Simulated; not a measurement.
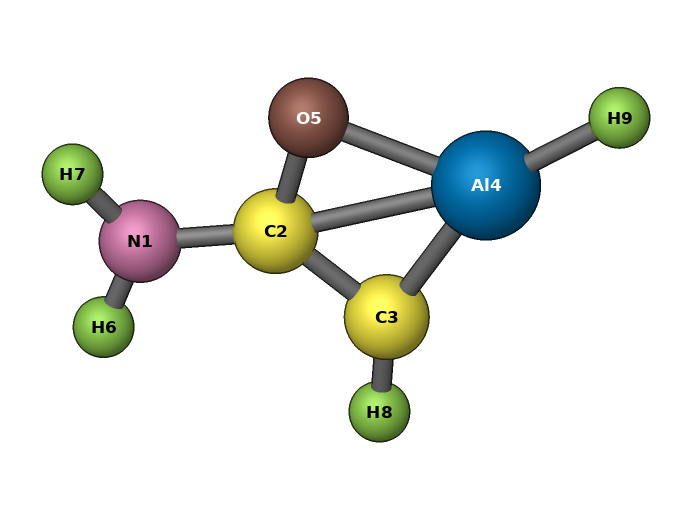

The questions are on Mulliken charges. The geometry was computed by an optimisation with PBE-D4/def2-SVP. No frequency run is at hand to confirm it as a minimum. Level of theory: RKS PBE-D4/def2-SVP.

List the Mulliken charges.

| atom | value (e) |
| --- | --- |
| N1 | −0.05 |
| C2 | 0.20 |
| C3 | −0.34 |
| Al4 | 0.56 |
| O5 | −0.45 |
| H6 | 0.13 |
| H7 | 0.13 |
| H8 | −0.03 |
| H9 | −0.14 |

Mulliken values depend strongly on the basis set and can even reverse the polarity of a bond.

Timing: the run behind this (9 atoms in its input) needed 15 s of wall time on 2 threads of Arm Neoverse V1. The host was shared, and the program was a development build.
